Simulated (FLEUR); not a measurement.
# Collinear magnetic orders of Os/1 ML Co on Os(0001), fcc site, 2 substrate layers with FLEUR

Does Os/1 ML Co on Os(0001), fcc site, 2 substrate layers prefer parallel or opposed moments?

Calculated with FLEUR MaX-R8.1; PBE; all-electron FLAPW film, Dirac cores, scalar-relativistic bands.

## 1. Set-up

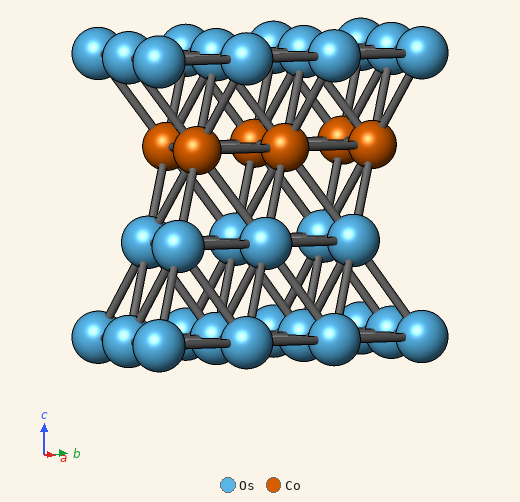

Start, viewed from the side, with the c axis up; osmium blue, cobalt orange. 2×3×1 cells are drawn. Some periodic images of atoms are drawn too.

The cell holds 4 atoms: 3 Os and 1 Co. Cell: a = 2.734 Å, b = 2.734 Å, c = 20.335 Å, α = 90.0°, β = 90.0°, γ = 120.0°. Pseudomorphic film on a typed substrate lattice, hard-sphere layer spacings, unrelaxed. Vacuum lies along c.

As a file:

```xyz
4
Lattice="2.7341 0.0000 0.0000 -1.3671 2.3678 0.0000 0.0000 0.0000 20.3346" Properties=species:S:1:pos:R:3
Os    0.0000    0.0000    7.0000
Os    1.3671    0.7893    9.1599
Co    0.0000    1.5785   11.2472
Os    0.0000    0.0000   13.3346
```

## 2. Order 1, typed as ferro +

The parallel start is the test of whether parallel moments hold.

inpgen writes inp.xml from crystal.txt; cutoffs, mixing, functional, smearing and local orbitals are then set in the file. The k list default-1 (kpts.xml, not shown) is a Γ-centred 12×12×1 mesh; where the ranks do not divide the number of points, some are split in two of half the weight.

Contents of inp.xml:

```
<?xml version="1.0" encoding="UTF-8" standalone="no"?>
<fleurInput fleurInputVersion="0.39">
   <comment>
      CoOs3
   </comment>
   <calculationSetup>
      <cutoffs Kmax="3.6" Gmax="10.8" GmaxXC="10.8" numbands="0"/>
      <scfLoop itmax="120" minDistance="0.00002" maxIterBroyd="25" imix="Anderson" alpha="0.03" precondParam="0.0" spinf="2.0" sdNocoIR="T"/>
      <coreElectrons ctail="T" frcor="F" kcrel="0" coretail_lmax="0"/>
      <xcFunctional name="pbe" relativisticCorrections="F"/>
      <magnetism jspins="2"/>
      <soc l_soc="F" theta="0.0" phi="0.0" spav="F"/>
      <expertModes spex="0" secvar="F"/>
      <geometryOptimization l_f="F" forcealpha="1.0" forcemix="BFGS" epsdisp="0.00001" epsforce="0.00001"/>
      <ldaU l_linMix="F" mixParam="0.05" spinf="1.0"/>
   </calculationSetup>
   <cell>
      <bzIntegration valenceElectrons="59.0" mode="hist" fermiSmearingEnergy="0.00183747">
         <kPointListSelection listName="default-1"/>
         <xi:include xmlns:xi="http://www.w3.org/2001/XInclude" href="kpts.xml"> </xi:include>
      </bzIntegration>
      <xi:include xmlns:xi="http://www.w3.org/2001/XInclude" href="sym.xml"> </xi:include>
      <filmLattice scale="1.0" dVac="17.47" dTilda="19.97">
         <bravaisMatrixFilm>
            <row-1>    5.1667001356448914     0.0000000143052268</row-1>
            <row-2>   -2.5833500802096001     4.4744935640505812</row-2>
         </bravaisMatrixFilm>
         <vacuumEnergyParameters vacuum="1" spinUp="-.25" spinDown="-.25"/>
         <vacuumEnergyParameters vacuum="2" spinUp="-.25" spinDown="-.25"/>
      </filmLattice>
   </cell>
   <atomSpecies>
      <species name="Osmium (Os)" element="Os" atomicNumber="76">
         <mtSphere radius="2.35" gridPoints="777" logIncrement="0.017"/>
         <atomicCutoffs lmax="10" lnonsphr="8"/>
         <electronConfig flipSpins="F">
            <coreConfig>(1s1/2) (2s1/2) (2p1/2) (2p3/2) (3s1/2) (3p1/2) (3p3/2) (4s1/2) (3d3/2) (3d5/2) (4p1/2) (4p3/2) (5s1/2) (4d3/2) (4d5/2) (4f5/2) (4f7/2)</coreConfig>
            <valenceConfig>(5p1/2) (5p3/2) (6s1/2) (5d3/2) (5d5/2)</valenceConfig>
            <stateOccupation state="(5d3/2)" spinUp="1.200000" spinDown="1.200000"/>
            <stateOccupation state="(5d5/2)" spinUp="1.800000" spinDown="1.800000"/>
         </electronConfig>
         <energyParameters s="6" p="6" d="5" f="5"/>
         <lo type="SCLO" l="1" n="5" eDeriv="0"/>
      </species>
      <species name="Cobalt (Co2.000" element="Co" atomicNumber="27">
         <mtSphere radius="2.35" gridPoints="777" logIncrement="0.016"/>
         <atomicCutoffs lmax="10" lnonsphr="8"/>
         <electronConfig flipSpins="F">
            <coreConfig>(1s1/2) (2s1/2) (2p1/2) (2p3/2)</coreConfig>
            <valenceConfig>(3s1/2) (3p1/2) (3p3/2) (4s1/2) (3d3/2) (3d5/2)</valenceConfig>
            <stateOccupation state="(3d3/2)" spinUp="1.5" spinDown="1.3"/>
            <stateOccupation state="(3d5/2)" spinUp="3.0" spinDown="1.2"/>
         </electronConfig>
         <energyParameters s="4" p="4" d="3" f="4"/>
         <lo type="SCLO" l="0" n="3" eDeriv="0"/>
         <lo type="SCLO" l="1" n="3" eDeriv="0"/>
      </species>
   </atomSpecies>
   <atomGroups>
      <atomGroup species="Osmium (Os)">
         <filmPos label="                   1">.0000000000 .0000000000 -5.9853690091</filmPos>
         <force calculate="T" relaxXYZ="TTT"/>
      </atomGroup>
      <atomGroup species="Osmium (Os)">
         <filmPos label="                   2">-1.000/3.000 1.000/3.000 -1.9038207639</filmPos>
         <force calculate="T" relaxXYZ="TTT"/>
      </atomGroup>
      <atomGroup species="Cobalt (Co2.000">
         <filmPos label="                   3">1.000/3.000 -1.000/3.000 2.0407741226</filmPos>
         <force calculate="T" relaxXYZ="TTT"/>
      </atomGroup>
      <atomGroup species="Osmium (Os)">
         <filmPos label="                   4">.0000000000 .0000000000 5.9853690091</filmPos>
         <force calculate="T" relaxXYZ="TTT"/>
      </atomGroup>
   </atomGroups>
   <output dos="F" band="F" slice="F">
      <bandDOS minEnergy="-.5*Htr" maxEnergy="0.5*Htr" sigma="0.015" storeEVData="T"/>
      <plotting iplot="0" polar="F">
         <plot TwoD="T" vec1="  1.0  0.0  0.0" vec2="  0.0  1.0  0.0" vec3="  0.0  0.0  1.0" zero="  0.0  0.0 -0.5" file="plot"/>
      </plotting>
      <moessbauerParams electricFieldGradient="F" isomerShift="F" coreHyperfine="F" valenceHyperfine="F"/>
   </output>
</fleurInput>
```

Contents of crystal.txt:

```
CoOs3
&input film=T cartesian=F /
2.73409996739  0.00000000757  0.00000000000
-1.36704999025  2.36780002446  0.00000000000
0.00000000000  0.00000000000  1.00000000000
1.8897261246
1.0 1.0 1.0

4
76 0.00000000000  0.00000000000  -5.98536900914
76 0.66666666667  0.33333333333  -1.90382076392
27 0.33333333333  0.66666666667  2.04077412261 : 2.000
76 0.00000000000  0.00000000000  5.98536900914

&kpt div1=12 div2=12 div3=1 gamma=T /
```

The run is started by

```
$ OMP_NUM_THREADS=1 inpgen -f crystal.txt > inpgen.log  # inp.xml is then edited as shown
$ OMP_NUM_THREADS=1 mpirun -n 4 fleur_MPI > fleur.log
```

What it wrote:

```text
Welcome to FLEUR        (www.flapw.de)
      MaX-Release 8.1          (www.max-centre.eu)

 ========== k-point set info ==========
 Selected k-point list: default-1
 k-point list type: mesh
 0 x 0 x 0
 Number of k points: 20

 ------------Calculation Setup---------------------------
 Number of MPI-tasks      :            4
 Number of PE/node        :            4
 Number of OMP-threads    :            1
 k-points in parallel     :            4
 pe's per k-point         :            1
 No of k-point loops      :            5
 Eigenvalue solver        :       lapack
 Number of basis functions:          405
 Approximate size of matrices (H+S) per k-point:         0.005 GB
 --------------------------------------------------------
 Iteration:     1   Distance:      31.92285017 me/bohr^3
 Iteration:     2   Distance:      15.57001127 me/bohr^3
 Iteration:     3   Distance:      13.58692683 me/bohr^3
 Iteration:     4   Distance:      14.01508114 me/bohr^3
 Iteration:     5   Distance:      10.28934647 me/bohr^3
 Iteration:     6   Distance:       7.72483652 me/bohr^3
 Iteration:     7   Distance:       6.79316964 me/bohr^3
 Iteration:     8   Distance:       4.43448774 me/bohr^3
 Iteration:     9   Distance:       3.32556971 me/bohr^3
 Iteration:    10   Distance:       2.74860867 me/bohr^3
[... 26 iterations left out ...]
 Iteration:    37   Distance:       0.00147460 me/bohr^3
 Iteration:    38   Distance:       0.00125211 me/bohr^3
 Iteration:    39   Distance:       0.00049810 me/bohr^3
 Iteration:    40   Distance:       0.00027759 me/bohr^3
 Iteration:    41   Distance:       0.00021223 me/bohr^3
 Iteration:    42   Distance:       0.00007078 me/bohr^3
 Iteration:    43   Distance:       0.00003430 me/bohr^3
 Iteration:    44   Distance:       0.00004604 me/bohr^3
 Iteration:    45   Distance:       0.00002365 me/bohr^3
 Iteration:    46   Distance:       0.00000754 me/bohr^3

 ********************************************************************
 Run finished successfully
 Stop message:
   all done
 ********************************************************************

--- out.xml (last complete iteration) ---
<iteration numberForCurrentRun="   46" overallNumber="   46">
         [... left out ...]
         <bandgap value="0.0003106285" units="eV"/>
         <sumValenceSingleParticleEnergies value="-65.8288418546" units="Htr"/>
         <FermiEnergy value="-0.2030697539" units="Htr"/>
         <valenceDensity>
            <mtCharges spin="1">
               <mtCharge atomType="1" total="5.7924497" s="0.1983085" p="3.1077052" d="2.4608387" f="0.0202849"/>
               <mtCharge atomType="2" total="5.8497080" s="0.1991122" p="3.1364286" d="2.4807227" f="0.0268269"/>
               <mtCharge atomType="3" total="8.7448480" s="1.2112224" p="3.2197617" d="4.2917005" f="0.0170615"/>
               <mtCharge atomType="4" total="5.8529746" s="0.2048082" p="3.0920845" d="2.5346311" f="0.0172405"/>
            </mtCharges>
            <mtCharges spin="2">
               <mtCharge atomType="1" total="5.8883340" s="0.2008079" p="3.1094547" d="2.5517700" f="0.0209238"/>
               <mtCharge atomType="2" total="5.9062543" s="0.2008891" p="3.1397287" d="2.5311668" f="0.0278341"/>
               <mtCharge atomType="3" total="7.3785517" s="1.2076713" p="3.2261277" d="2.9224779" f="0.0169732"/>
               <mtCharge atomType="4" total="5.7581225" s="0.2025720" p="3.0948643" d="2.4397926" f="0.0167540"/>
            </mtCharges>
            <spinDependentCharge spin="1" total="30.1320366" interstitial="3.7207237" mtSpheres="26.2399804" vacuum1="0.0902430" vacuum2="0.0810895"/>
            <spinDependentCharge spin="2" total="28.8679638" interstitial="3.7724369" mtSpheres="24.9312625" vacuum1="0.0786896" vacuum2="0.0855749"/>
            <totalCharge value="59.0000004083"/>
         </valenceDensity>
         [... left out ...]
         <allElectronCharges>
            <spinDependentCharge spin="1" total="128.1320365" interstitial="3.7295833" mtSpheres="124.2310871" vacuum1="0.0902596" vacuum2="0.0811065"/>
            <spinDependentCharge spin="2" total="126.8679638" interstitial="3.7813042" mtSpheres="122.9223615" vacuum1="0.0787061" vacuum2="0.0855920"/>
            <totalCharge value="255.0000003558"/>
         </allElectronCharges>
         <magneticMomentsInMTSpheres units="muBohr">
            <globalMagMoment atomType="1" vec="0.00000   0.00000  -0.09588"/>
            <localMagMoment atomType="1" vec="0.00000   0.00000  -0.09588"/>
            <globalMagMoment atomType="2" vec="0.00000   0.00000  -0.05654"/>
            <localMagMoment atomType="2" vec="0.00000   0.00000  -0.05654"/>
            <globalMagMoment atomType="3" vec="0.00000   0.00000   1.36630"/>
            <localMagMoment atomType="3" vec="0.00000   0.00000   1.36630"/>
            <globalMagMoment atomType="4" vec="0.00000   0.00000   0.09485"/>
            <localMagMoment atomType="4" vec="0.00000   0.00000   0.09485"/>
         </magneticMomentsInMTSpheres>
         <moessbauerParams unitsHFF="kG" unitsIS="e/bohr^3" unitsEFG="Htr/bohr^2">
         </moessbauerParams>
         <totalEnergy value="   -53239.3021229296" units="Htr">
            <sumOfEigenvalues value="   -32750.6581099917">
               <coreElectrons value="-32684.8292681371"/>
               <valenceElectrons value="-65.8288418546"/>
            </sumOfEigenvalues>
            <densityCoulombPotentialIntegral value="-91611.9977189026"/>
            <densityEffectivePotentialIntegral value="-93028.5709388387"/>
            <chargeDenXCDenIntegral value="-1083.0203653995"/>
            <FockExchangeEnergyValence value="0.0000000000"/>
            <FockExchangeEnergyCore value="0.0000000000"/>
            <atomTypeDependentContributions atomType="1">
               <electronNucleiInteractionDifferentMTs value="21626.7285083167"/>
               <MadelungTerm value="-25.7457037855"/>
            </atomTypeDependentContributions>
            <atomTypeDependentContributions atomType="2">
               <electronNucleiInteractionDifferentMTs value="21628.1087870825"/>
               <MadelungTerm value="-24.0208834293"/>
            </atomTypeDependentContributions>
            <atomTypeDependentContributions atomType="3">
               <electronNucleiInteractionDifferentMTs value="1668.6364732560"/>
               <MadelungTerm value="-2.2688267978"/>
            </atomTypeDependentContributions>
            <atomTypeDependentContributions atomType="4">
               <electronNucleiInteractionDifferentMTs value="21625.2753412769"/>
               <MadelungTerm value="-27.4112029811"/>
            </atomTypeDependentContributions>
            <tkbTimesEntropy value="0.0017700816"/>
            <freeEnergy value="-53239.3038930113"/>
            <extrapolationTo0K value="-53239.3030079705"/>
         </totalEnergy>
         <densityConvergence units="me/bohr^3">
            <chargeDensity spin="1" distance="0.0000022738"/>
            <chargeDensity spin="2" distance="0.0000063766"/>
            <overallChargeDensity distance="0.0000059043"/>
            <spinDensity distance="0.0000075367"/>
         </densityConvergence>
      </iteration>
```

Run time: 2.3 min. Hardware: 4 MPI ranks of Intel Xeon Platinum 8259CL at 2.50GHz (Skylake/Cascade Lake), shared host; peak memory 0.51 GiB.

Spin moment in the muffin-tin sphere by atom:

| atom | spin moment in the muffin-tin sphere (μB) |
| --- | --- |
| Os1 | -0.10 |
| Os2 | -0.06 |
| Co3 | 1.37 |
| Os4 | 0.09 |

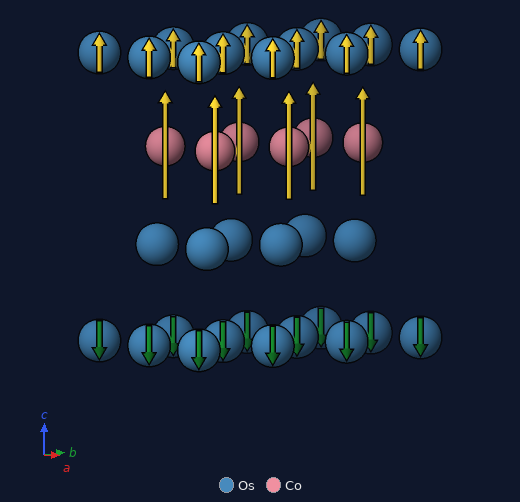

Spin moment in the muffin-tin sphere as arrows, the longest 1.37 μB. Up and down stand for the sign. Arrows give size and sign along the axis of quantisation, drawn up and down the page. Each arrow also spans its atom, so small moments look longer than they are. The two directions have two colours. 2×3×1 cells are drawn. Some periodic images of atoms are drawn too.

This step gave:

| Property | Result |
| --- | --- |
| free energy | -1448715.2617 eV |
| program's band gap on this mesh (in a metal only a level spacing) | 3.11e-4 eV |
| magnetization | 1.264 μB |
| final state | ferromagnetic, with opposed induced moments |

After 46 cycles the largest moment stands at 1.37 μB.

(Continued in part 2 of 3.)

[Logs and program files are shortened in this print: banners, set-up blocks, solver, clock and traceback lines can be left out without a mark of their own.]

[Logs are printed without paths, hosts, clocks, repeated set-up lines and the standing remarks that a program may print on its own settings, such as how far it seeks lower states.]

[Hosts, paths, dates, database ids (printed as entryN), source tags and the programs' standing remarks are cut or masked in the printed files.]

[Where a cell is said to come from a database of computed structures, the database is the Materials Project.]
